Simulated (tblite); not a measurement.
# C$_{5}$H$_{15}$NSSi: geometry relaxation (part 1 of 3)

- system: C$_{5}$H$_{15}$NSSi
- method: GFN2-xTB geometry optimisation, gas phase (tblite 0.8.0)

It belongs to a series of runs on one base structure; here: Se replaced by S.

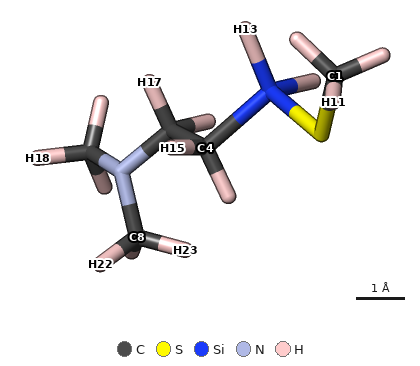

Fig. 1: The input geometry (stick view, seen at a tilt; atoms are numbered from 1 in the order of the input). Bond lengths as drawn: C–C 1.49 Å, C–H 1.09 to 1.14 Å, C–N 1.42 to 1.44 Å, C–S 1.82 Å, C–Si 1.87 Å, H–Si 1.47 Å and S–Si 2.13 Å.

Key numbers

```json
{"quantity": "outcome", "value": "converged"}
{"quantity": "total energy", "value": "−714.7282 eV"}
{"quantity": "hardware", "value": "1 CPU thread, shared host"}
{"quantity": "wall time", "value": "2.7 s"}
{"quantity": "peak memory", "value": "0.18 GiB"}
```

Input file
```
{"job": {"kind": "relax", "xc": "GFN2-xTB", "basis": "xTB"}, "charge": 0, "multiplicity": 1}
C      4.810700    -0.292200     0.515800
S      3.278700    -1.173700     0.080000
Si     1.833200     0.234000    -0.610700
C      0.224900    -0.200700     0.241700
C     -0.953500     0.535300    -0.285600
N     -2.217600     0.252400     0.311600
C     -3.322500     0.998200    -0.244700
C     -2.579000    -1.120800     0.390000
H      5.463300    -0.331100    -0.365700
H      4.541300     0.745800     0.789500
H      5.244100    -0.839000     1.389100
H      1.674700     0.108400    -2.066000
H      2.269100     1.598500    -0.298400
H      0.126400    -1.322900     0.163400
H      0.384500     0.044000     1.323300
H     -0.955300     0.418800    -1.399100
H     -0.737300     1.628700    -0.104800
H     -3.934900     1.353700     0.631600
H     -3.007400     1.839700    -0.869600
H     -3.937400     0.265000    -0.813300
H     -3.510400    -1.267700    -0.243800
H     -2.860300    -1.341500     1.460000
H     -1.840100    -1.832900     0.015600
```

The first line tells a small driver script what to run in tblite; the rest is the geometry in Å.

Run as:
```bash
OMP_NUM_THREADS=1 python <driver script> task.json out
```

Log
```
step      E/eV     max force
  0    -713.93197    2.027
  1    -714.13798    0.903
  2    -714.19787    0.716
  3    -714.24411    0.500
  4    -714.28451    0.380
  5    -714.30653    0.401
  6    -714.32411    0.344
  7    -714.34294    0.282
  8    -714.35890    0.249
  9    -714.37022    0.208
 10    -714.37805    0.189
 11    -714.38395    0.184
 12    -714.38886    0.161
 13    -714.39309    0.169
 14    -714.39711    0.158
 15    -714.40183    0.175
 16    -714.40776    0.228
 17    -714.41476    0.261
 18    -714.42257    0.260
 19    -714.43197    0.251
 20    -714.44455    0.312
 21    -714.46156    0.426
 22    -714.48062    0.460
 23    -714.49625    0.324
 24    -714.50588    0.183
 25    -714.51275    0.175
 26    -714.51976    0.286
 27    -714.52817    0.332
 28    -714.53775    0.257
 29    -714.54859    0.188
 30    -714.55580    0.189
 31    -714.56519    0.234
 32    -714.57235    0.191
 33    -714.57792    0.189
 34    -714.58211    0.142
 35    -714.58551    0.161
 36    -714.58946    0.140
 37    -714.59344    0.137
 38    -714.60019    0.180
 39    -714.60404    0.183
 40    -714.61190    0.162
 41    -714.61685    0.144
 42    -714.62095    0.137
 43    -714.62387    0.128
 44    -714.62743    0.129
 45    -714.63105    0.156
 46    -714.63367    0.110
 47    -714.63565    0.103
 48    -714.63769    0.115
 49    -714.64120    0.169
 50    -714.64408    0.165
 51    -714.64707    0.134
 52    -714.64944    0.117
 53    -714.65194    0.135
 54    -714.65439    0.162
 55    -714.65657    0.123
 56    -714.65841    0.089
 57    -714.66046    0.117
 58    -714.66300    0.184
 59    -714.66531    0.256
 60    -714.66871    0.169
 61    -714.67176    0.119
 62    -714.67319    0.107
 63    -714.67540    0.144
 64    -714.67780    0.135
 65    -714.68064    0.110
 66    -714.68315    0.118
 67    -714.68562    0.104
 68    -714.68825    0.234
 69    -714.68976    0.208
 70    -714.69474    0.140
 71    -714.69851    0.088
 72    -714.70146    0.109
 73    -714.70301    0.107
 74    -714.70437    0.072
 75    -714.70544    0.060
 76    -714.70651    0.064
 77    -714.70731    0.059
 78    -714.70810    0.061
 79    -714.70875    0.059
 80    -714.70943    0.057
 81    -714.71014    0.058
 82    -714.71080    0.053
 83    -714.71129    0.046
 84    -714.71166    0.043
 85    -714.71201    0.042
 86    -714.71238    0.044
 87    -714.71274    0.040
 88    -714.71304    0.037
 89    -714.71332    0.038
 90    -714.71370    0.052
 91    -714.71430    0.061
 92    -714.71503    0.058
 93    -714.71578    0.051
 94    -714.71647    0.050
 95    -714.71722    0.056
 96    -714.71811    0.067
 97    -714.71902    0.060
 98    -714.71967    0.055
 99    -714.72008    0.048
100    -714.72043    0.039
101    -714.72085    0.046
102    -714.72130    0.049
103    -714.72167    0.033
104    -714.72196    0.030
105    -714.72224    0.041
106    -714.72256    0.040
107    -714.72285    0.040
108    -714.72303    0.027
109    -714.72315    0.025
110    -714.72327    0.026
111    -714.72343    0.028
112    -714.72358    0.026
113    -714.72371    0.022
114    -714.72382    0.023
115    -714.72394    0.022
116    -714.72408    0.021
117    -714.72420    0.023
118    -714.72430    0.020
119    -714.72437    0.017
120    -714.72442    0.017
121    -714.72446    0.014
122    -714.72449    0.012
123    -714.72453    0.014
124    -714.72458    0.019
125    -714.72464    0.024
126    -714.72472    0.025
127    -714.72481    0.024
128    -714.72493    0.022
129    -714.72506    0.023
130    -714.72519    0.020
131    -714.72532    0.018
132    -714.72542    0.019
133    -714.72550    0.018
134    -714.72557    0.019
135    -714.72568    0.022
136    -714.72584    0.034
137    -714.72604    0.037
138    -714.72623    0.026
139    -714.72636    0.024
140    -714.72648    0.020
141    -714.72664    0.031
142    -714.72686    0.036
143    -714.72708    0.030
144    -714.72723    0.029
145    -714.72734    0.019
146    -714.72745    0.028
147    -714.72760    0.028
148    -714.72770    0.017
149    -714.72777    0.015
150    -714.72782    0.014
151    -714.72788    0.015
152    -714.72795    0.014
153    -714.72800    0.015
154    -714.72804    0.012
155    -714.72807    0.013
156    -714.72810    0.011
157    -714.72813    0.011
158    -714.72816    0.011
159    -714.72817    0.009
```

Trajectory as extended XYZ (Å, eV, eV/Å), 21 of the 160 frames kept, from step=0 to step=159
```
23
Properties=species:S:1:pos:R:3:forces:R:3 step=0 energy=-713.93197
C     4.8107   -0.2922    0.5158    0.0120   0.2490   0.3680
S     3.2787   -1.1737    0.0800   -0.0250  -0.5030   0.1570
Si    1.8332    0.2340   -0.6107    0.1570   0.5350  -0.5550
C     0.2249   -0.2007    0.2417    0.7380  -1.3190   1.3500
C    -0.9535    0.5353   -0.2856    0.4190   1.5620  -1.0270
N    -2.2176    0.2524    0.3116    0.1670   0.2890   0.0750
C    -3.3225    0.9982   -0.2447   -0.6380   0.1140   0.7430
C    -2.5790   -1.1208    0.3900   -1.3910  -1.0460   0.4810
H     5.4633   -0.3311   -0.3657   -0.0830   0.1240   0.5060
H     4.5413    0.7458    0.7895    0.3790  -0.6260  -0.1500
H     5.2441   -0.8390    1.3891   -0.2740   0.5610  -0.8510
H     1.6747    0.1084   -2.0660    0.1480  -0.0080   0.0740
H     2.2691    1.5985   -0.2984    0.0900  -0.1140   0.0300
H     0.1264   -1.3229    0.1634   -0.1060   1.0180   0.2130
H     0.3845    0.0440    1.3233   -0.4140  -0.3950  -0.5930
H    -0.9553    0.4188   -1.3991   -0.1730  -0.0680   0.1700
H    -0.7373    1.6287   -0.1048   -0.3250  -0.7000  -0.1860
H    -3.9349    1.3537    0.6316    0.3300  -0.0480  -0.9240
H    -3.0074    1.8397   -0.8696   -0.1070  -0.1880   0.2420
H    -3.9374    0.2650   -0.8133   -0.0650   1.0420  -0.1800
H    -3.5104   -1.2677   -0.2438    0.8130  -0.5050   0.7150
H    -2.8603   -1.3415    1.4600    0.3060  -0.1770  -0.9600
H    -1.8401   -1.8329    0.0156    0.0450   0.2040   0.3010
23
Properties=species:S:1:pos:R:3:forces:R:3 step=8 energy=-714.35890
C     4.7815   -0.2884    0.4999    0.1380   0.0590   0.0660
S     3.2613   -1.2187    0.0967    0.1820   0.0670   0.0470
Si    1.8602    0.2428   -0.6249   -0.2280   0.0970   0.0190
C     0.2404   -0.1971    0.2666   -0.0280  -0.1030   0.0610
C    -0.9517    0.5492   -0.3210    0.0360  -0.0180  -0.0480
N    -2.2303    0.2354    0.3026   -0.1020  -0.0190  -0.0320
C    -3.3312    1.0275   -0.2254   -0.0810   0.0520  -0.0200
C    -2.5905   -1.1716    0.4092   -0.1000  -0.0890  -0.0050
H     5.4722   -0.3038   -0.3433   -0.1860  -0.0020   0.0320
H     4.5539    0.7381    0.7827   -0.0640  -0.1610  -0.0780
H     5.2396   -0.8050    1.3429   -0.0660   0.0540  -0.0980
H     1.7253    0.1078   -2.0846    0.0880   0.0160   0.1710
H     2.3223    1.5938   -0.2861    0.0560  -0.1520  -0.0070
H     0.0939   -1.2769    0.1892    0.0400   0.0170  -0.0940
H     0.3079   -0.0031    1.3418   -0.0240   0.1190  -0.1080
H    -0.9660    0.3913   -1.4167   -0.0410  -0.0860   0.0150
H    -0.7755    1.6191   -0.1548   -0.1200  -0.0420  -0.0530
H    -3.9507    1.4020    0.5986    0.1150  -0.0540  -0.0690
H    -2.9759    1.8784   -0.8105    0.0780  -0.0240   0.1990
H    -3.9870    0.4409   -0.8887    0.1010   0.0540   0.0340
H    -3.4821   -1.4068   -0.1938    0.2000   0.0020   0.0400
H    -2.8361   -1.4216    1.4506    0.1050   0.1010  -0.1300
H    -1.7867   -1.8334    0.0792   -0.0980   0.1120   0.0580
23
Properties=species:S:1:pos:R:3:forces:R:3 step=16 energy=-714.40776
C     4.7712   -0.2785    0.4923    0.0610   0.0290   0.0170
S     3.2573   -1.2245    0.1119    0.1650  -0.0760   0.1380
Si    1.8527    0.2368   -0.5857   -0.0520   0.0940  -0.0790
C     0.2168   -0.1991    0.2612    0.0400  -0.0040   0.0010
C    -0.9737    0.5212   -0.3550    0.0140   0.0070  -0.0180
N    -2.2370    0.2253    0.2974   -0.0730  -0.0230  -0.0510
C    -3.3207    1.0426   -0.2114   -0.0760   0.0930  -0.0050
C    -2.5890   -1.1773    0.4087   -0.0300  -0.1040   0.0340
H     5.4347   -0.2883   -0.3702   -0.1020   0.0150   0.0360
H     4.5223    0.7422    0.7703   -0.0100  -0.0960  -0.0380
H     5.2536   -0.7837    1.3274   -0.0600   0.0460  -0.0920
H     1.7762    0.1108   -2.0408   -0.0090   0.0050  -0.0240
H     2.3792    1.5583   -0.2586    0.0010   0.0160   0.0740
H     0.0953   -1.2822    0.1722    0.0160   0.0650   0.0700
H     0.2570    0.0306    1.3293   -0.0340  -0.0500  -0.0550
H    -0.9993    0.3183   -1.4424   -0.0050  -0.0270   0.0040
H    -0.8347    1.5971   -0.2124    0.1330   0.0130  -0.1530
H    -3.9489    1.3888    0.6131   -0.0130  -0.1050   0.0330
H    -2.9177    1.9194   -0.7144   -0.0240   0.0700   0.0350
H    -3.9648    0.5159   -0.9322    0.1060  -0.0210   0.0370
H    -3.4555   -1.4580   -0.2065    0.0560   0.1350   0.0570
H    -2.8163   -1.4007    1.4548   -0.0850  -0.0510  -0.0460
H    -1.7633   -1.8151    0.1010   -0.0200  -0.0300   0.0230
23
Properties=species:S:1:pos:R:3:forces:R:3 step=24 energy=-714.50588
C     4.7344   -0.2546    0.4638    0.0250   0.0540   0.0150
S     3.2419   -1.2640    0.2642   -0.0890  -0.0480   0.0080
Si    1.8984    0.2245   -0.5107   -0.0760   0.0300  -0.0700
C     0.2083   -0.1925    0.2150    0.0330  -0.0700   0.0610
C    -0.9788    0.4436   -0.4939    0.0150  -0.0400   0.0270
N    -2.1772    0.2441    0.3009   -0.0610  -0.0550   0.0250
C    -3.2746    1.0744   -0.1312   -0.0520   0.0700  -0.0190
C    -2.5940   -1.1429    0.4105   -0.0680  -0.1690   0.0130
H     5.2844   -0.2329   -0.4722    0.0530  -0.0460   0.0540
H     4.4302    0.7480    0.7400    0.1490   0.0540   0.0730
H     5.3250   -0.7012    1.2578    0.0350  -0.0010  -0.1010
H     1.8708    0.1307   -1.9722    0.0790   0.0520   0.0160
H     2.4778    1.4991   -0.0746   -0.1460  -0.0080  -0.0620
H     0.1261   -1.2806    0.2083   -0.0470  -0.0350  -0.0460
H     0.1280    0.0965    1.2649    0.1350   0.0480   0.0040
H    -1.0950    0.0706   -1.5266    0.1250  -0.0980   0.0040
H    -0.8081    1.5229   -0.5578   -0.0120  -0.0320  -0.0010
H    -3.9887    1.1787    0.6860   -0.0470  -0.0530  -0.0300
H    -2.8988    2.0611   -0.3935   -0.0610   0.0610   0.0430
H    -3.7927    0.6511   -1.0080   -0.0320   0.1110   0.0040
H    -3.4296   -1.3888   -0.2571    0.0070   0.0670  -0.0900
H    -2.9135   -1.3707    1.4285   -0.0260   0.1500   0.0690
H    -1.7793   -1.8168    0.1679    0.0610  -0.0410   0.0020
23
Properties=species:S:1:pos:R:3:forces:R:3 step=32 energy=-714.57235
C     4.7358   -0.2367    0.4553    0.1780   0.0450   0.0160
S     3.2317   -1.2365    0.3459   -0.0790  -0.0240   0.0010
Si    1.8977    0.2111   -0.5114   -0.0060   0.1030  -0.0570
C     0.2085   -0.2153    0.2095    0.0900  -0.0370   0.0080
C    -0.9782    0.3792   -0.5377    0.0430   0.0180   0.0040
N    -2.1728    0.2433    0.2689   -0.0180  -0.0470   0.1120
C    -3.2762    1.1010   -0.0993    0.0270   0.0220  -0.0530
C    -2.6189   -1.1282    0.4039   -0.1200  -0.1490   0.0050
H     5.2377   -0.2270   -0.5047    0.0120   0.0290  -0.0950
H     4.4924    0.7727    0.7663   -0.0010   0.0200   0.0020
H     5.3804   -0.6980    1.1925    0.0420  -0.0850   0.0690
H     1.9724    0.1760   -1.9768    0.0070  -0.0370   0.0850
H     2.4029    1.5022   -0.0374   -0.0710   0.0260  -0.0490
H     0.1127   -1.3021    0.2326    0.0440   0.0050   0.0620
H     0.1669    0.1236    1.2479   -0.0480  -0.0210  -0.0320
H    -1.0553   -0.1044   -1.5270   -0.0980   0.0280  -0.0460
H    -0.8097    1.4440   -0.7013    0.0120   0.0830  -0.0170
H    -4.0342    1.0496    0.6870    0.0810  -0.0100  -0.0930
H    -2.9371    2.1329   -0.1864    0.0380  -0.0340   0.0370
H    -3.7439    0.8067   -1.0558    0.0090   0.0350   0.0410
H    -3.4134   -1.3680   -0.3130   -0.0740  -0.0510  -0.0410
H    -2.9945   -1.2935    1.4140   -0.1120   0.0440   0.0200
H    -1.8094   -1.8326    0.2370    0.0440   0.0390   0.0230
23
Properties=species:S:1:pos:R:3:forces:R:3 step=40 energy=-714.61190
C     4.7799   -0.2332    0.4471    0.1170   0.0860   0.0000
S     3.2370   -1.1778    0.3948   -0.0660  -0.0930   0.0530
Si    1.8991    0.2405   -0.5029   -0.0130   0.0980  -0.0940
C     0.2118   -0.2321    0.1993    0.0640  -0.0020  -0.0020
C    -0.9890    0.3280   -0.5574    0.0060   0.0110  -0.0120
N    -2.1780    0.2115    0.2628   -0.0550   0.0590   0.0970
C    -3.2467    1.1145   -0.0836   -0.0970   0.0880  -0.0460
C    -2.6760   -1.1415    0.3997   -0.0160  -0.0530   0.0100
H     5.2330   -0.2081   -0.5368    0.0150  -0.0150  -0.0800
H     4.5760    0.7737    0.7894    0.0050   0.0740   0.0370
H     5.4423   -0.7317    1.1457    0.0060  -0.0480   0.0040
H     2.0389    0.1647   -1.9620   -0.0370  -0.0110   0.0800
H     2.3115    1.5752   -0.0557    0.0070  -0.0450  -0.0300
H     0.1539   -1.3205    0.2707   -0.0380   0.0420  -0.0340
H     0.1570    0.1431    1.2254   -0.0560  -0.0370  -0.0260
H    -1.1042   -0.1650   -1.5360    0.0590  -0.1020  -0.0520
H    -0.8215    1.3889   -0.7595   -0.0220   0.0310   0.0710
H    -4.0434    0.9812    0.6494    0.0070   0.0950  -0.0140
H    -2.8956    2.1479   -0.0411   -0.0060  -0.1060   0.0010
H    -3.6759    0.9274   -1.0853    0.0860   0.0080   0.0420
H    -3.4261   -1.4069   -0.3638    0.1270   0.0440  -0.0160
H    -3.1433   -1.2408    1.3835    0.0220  -0.0530  -0.0750
H    -1.8455   -1.8389    0.3265   -0.1160  -0.0730   0.0860
23
Properties=species:S:1:pos:R:3:forces:R:3 step=48 energy=-714.63769
C     4.8228   -0.2199    0.4367    0.0190   0.0280   0.0010
S     3.2443   -1.1145    0.4415   -0.0550  -0.0740   0.0600
Si    1.8958    0.2698   -0.4972   -0.0340   0.0400  -0.0580
C     0.2107   -0.2367    0.1899    0.0280  -0.0230   0.0640
C    -1.0040    0.2970   -0.5594   -0.0020   0.0000   0.0610
N    -2.1834    0.1855    0.2847   -0.0450   0.0530   0.0380
C    -3.2262    1.1227   -0.0679   -0.0310   0.0770  -0.0380
C    -2.7157   -1.1577    0.4018    0.0130   0.0000  -0.0300
H     5.2344   -0.1950   -0.5666   -0.0140   0.0100  -0.0250
H     4.6675    0.7841    0.8136    0.0240   0.0490  -0.0020
H     5.4865   -0.7668    1.0982    0.0230   0.0070  -0.0200
H     2.0526    0.1419   -1.9476   -0.0290   0.0070   0.0130
H     2.2586    1.6302   -0.0933    0.0380  -0.0390  -0.0030
H     0.1703   -1.3242    0.2625   -0.0300  -0.0210  -0.0280
H     0.1275    0.1397    1.2114    0.0390  -0.0360   0.0690
H    -1.1178   -0.2183   -1.5291   -0.0200   0.0370   0.0230
H    -0.8495    1.3618   -0.7571   -0.0280  -0.0470  -0.0560
H    -4.0691    0.9998    0.6135    0.0680  -0.0350  -0.0140
H    -2.8513    2.1411    0.0366    0.0280  -0.0140  -0.0050
H    -3.5934    0.9935   -1.1002   -0.0050  -0.0340   0.0290
H    -3.3817   -1.4174   -0.4359    0.0250  -0.0290   0.0170
H    -3.2747   -1.2316    1.3381   -0.0360   0.0140  -0.1080
H    -1.9091   -1.8851    0.4358    0.0240   0.0290   0.0130
23
Properties=species:S:1:pos:R:3:forces:R:3 step=56 energy=-714.65841
C     4.8506   -0.1938    0.4214   -0.0090  -0.0110  -0.0250
S     3.2447   -1.0395    0.5311   -0.0230  -0.0350   0.0230
Si    1.8821    0.2817   -0.4848    0.0430  -0.0090   0.0130
C     0.2076   -0.2522    0.2104    0.0320  -0.0490   0.0100
C    -1.0164    0.2700   -0.5325    0.0160  -0.0210   0.0230
N    -2.1934    0.1750    0.3176   -0.0060   0.0370   0.0040
C    -3.2016    1.1402   -0.0541   -0.0200   0.0240   0.0000
C    -2.7531   -1.1586    0.3834    0.0240   0.0160  -0.0280
H     5.1867   -0.1741   -0.6089   -0.0240   0.0450  -0.0580
H     4.7716    0.8107    0.8234   -0.0250   0.0020  -0.0240
H     5.5424   -0.7799    1.0168    0.0040   0.0100   0.0230
H     2.0322    0.1224   -1.9332   -0.0050  -0.0290   0.0230
H     2.2510    1.6504   -0.1253   -0.0120   0.0140   0.0110
H     0.1698   -1.3414    0.2429    0.0300  -0.0530   0.0220
H     0.1389    0.0827    1.2485   -0.0320   0.0190  -0.0230
H    -1.1488   -0.2804   -1.4799    0.0230   0.0240  -0.0130
H    -0.8765    1.3246   -0.7866    0.0420  -0.0340   0.0580
H    -4.0732    1.0064    0.5831   -0.0250   0.0230   0.0090
H    -2.8031    2.1403    0.1024   -0.0240   0.0770  -0.0050
H    -3.5131    1.0451   -1.1058   -0.0660  -0.0100  -0.0110
H    -3.2853   -1.4407   -0.5371    0.0090  -0.0190  -0.0670
H    -3.4540   -1.2081    1.2159   -0.0210   0.0250   0.0030
H    -1.9638   -1.8808    0.5613    0.0680  -0.0480   0.0310
23
Properties=species:S:1:pos:R:3:forces:R:3 step=64 energy=-714.67780
C     4.8385   -0.1803    0.3976   -0.0300  -0.0100   0.0010
S     3.2476   -1.0449    0.5689   -0.0440   0.0600  -0.0720
Si    1.8756    0.2642   -0.4593    0.1030  -0.0810   0.0320
C     0.2125   -0.2907    0.2439    0.0000   0.0230   0.0220
C    -1.0005    0.2767   -0.4845   -0.0200   0.0600  -0.0190
N    -2.2006    0.1935    0.3345   -0.0340   0.0070  -0.0140
C    -3.2128    1.1490   -0.0658   -0.0100   0.0150  -0.0150
C    -2.7423   -1.1481    0.3584   -0.0070  -0.0460   0.0120
H     5.1346   -0.1565   -0.6463   -0.0080   0.0050   0.0120
H     4.7555    0.8257    0.7971   -0.0090  -0.0150  -0.0240
H     5.5538   -0.7536    0.9787    0.0240   0.0340  -0.0370
H     1.9714    0.0751   -1.9096    0.0560  -0.0170   0.0300
H     2.2763    1.6362   -0.1362   -0.0700  -0.0420   0.0110
H     0.1882   -1.3822    0.2446   -0.0590   0.0190   0.0290
H     0.1506    0.0258    1.2863   -0.0370  -0.0310   0.0410
H    -1.1372   -0.2358   -1.4522    0.0440   0.0220  -0.0350
H    -0.8201    1.3326   -0.6941   -0.0030   0.0530  -0.0110
H    -4.0696    1.0679    0.6033    0.0450  -0.0480   0.0050
H    -2.8129    2.1588    0.0180    0.0290  -0.0090  -0.0180
H    -3.5671    0.9939   -1.0990    0.0250  -0.0040   0.0270
H    -3.1786   -1.4457   -0.6101    0.0190   0.0080   0.0180
H    -3.5150   -1.2121    1.1238   -0.0160   0.0290  -0.0210
H    -1.9526   -1.8499    0.6121    0.0010  -0.0330   0.0260
```

Hardware used: one thread of Arm Neoverse N1. The machine was shared with other jobs.
